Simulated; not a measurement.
CH4···CS2 (SMILES C.S=C=S)

Input

```
crystal:
  periodic: [false, false, false]
  atoms:
    - {symbol: C, position_ang: [0.188305, 0.029295, -1.410030]}
    - {symbol: H, position_ang: [-0.895729, 0.087091, -1.314757]}
    - {symbol: H, position_ang: [0.630184, 0.972738, -1.090551]}
    - {symbol: H, position_ang: [0.453027, -0.163615, -2.449430]}
    - {symbol: H, position_ang: [0.564995, -0.778195, -0.782892]}
    - {symbol: S, position_ang: [-1.026427, 1.289398, 1.753154]}
    - {symbol: C, position_ang: [-0.261182, -0.040684, 1.955806]}
    - {symbol: S, position_ang: [0.504810, -1.371393, 2.155881]}
basis:
  gaussian: {orbitals: "def2-TZVPPD.json"}
hamiltonian: {xc: pbe0, dispersion: d4}
output: {orbitals: {seedname: orbitals}}
```

Launched as:

```sh
dft run in.yaml --threads 4 --pin off --events-out ev --progress --plain --max-ram 9574MiB
```

Geometry: rigid move from PBE0-D4/def2-TZVP.

All numbers below come from RKS PBE0-D4/def2-TZVPPD.

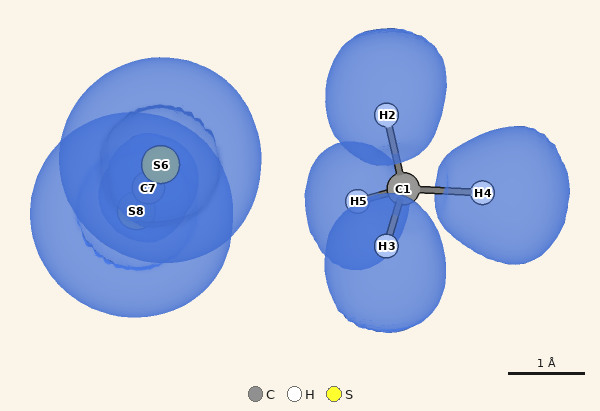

Figure 1. Isosurface of the ELF at 0.8 (blue), seen from one side. Core shells and regions of very low density are left out.

Question: Where are the electrons localised?

Answer: The ELF exceeds this value in two regions between bonded C–S atoms (shared pairs), four regions around hydrogen nuclei and two rings or bowls of non-bonding electrons around S. Along the contacts the grid gives the following. C1···C7 (3.40 Å): the ELF dips to about 0 between them (a weak contact between the two molecules). C–S (1.55 Å): the ELF peaks at about 0.85 between the atoms: a covalent bond.

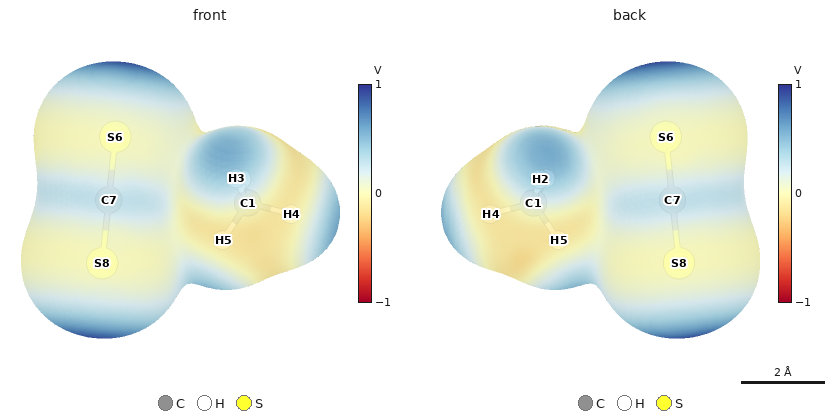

Figure 2. The electrostatic potential painted on the density surface at 0.002 e/bohr³, seen from the front and from behind; the colour scale runs from red (negative) to blue (positive).

Question: Describe the electrostatic potential map.

Answer: The most negative region (about −0.2 V) lies over C1, the most positive (about +0.9 V) over S6 and S8.

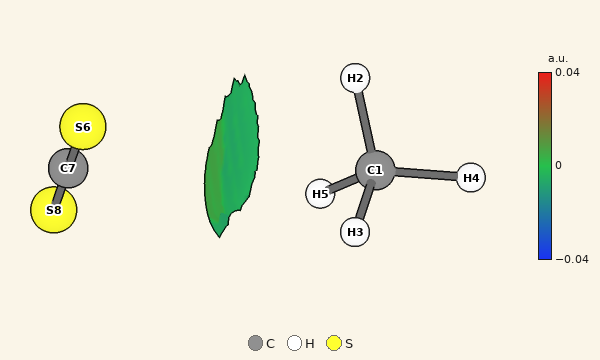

Figure 3. Non-covalent interaction (NCI) plot: the surface where the reduced density gradient is 0.6, for densities under 0.05 a.u., coloured by sign(λ₂)ρ; seen from one side.

Question: Identify the weak interactions.

Answer: Between H5 and C1 on one side and S8 on the other: a weak contact (green).

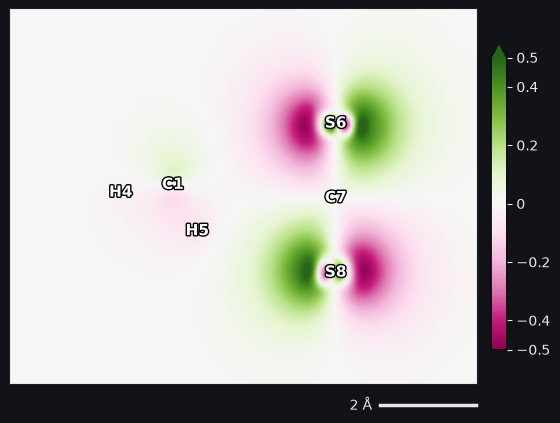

Figure 4. The HOMO on the plane of atoms H4, C1 and H5 (values in Å⁻³ᐟ²; the overall sign is arbitrary).

Question: Describe this orbital and give its energy.

Answer: Its weight (Hirshfeld) is mainly on S8 (about 45 %) and S6 (about 45 %); largely a combination of lone pairs on S8 and S6. Its energy is −7.82 eV.

Run time: the PBE0-D4/def2-TZVPPD run behind this (8 atoms in its input) needed 2.5 s of wall time on 4 threads of Arm Neoverse V1. The host was shared with other jobs. The program was a development build.
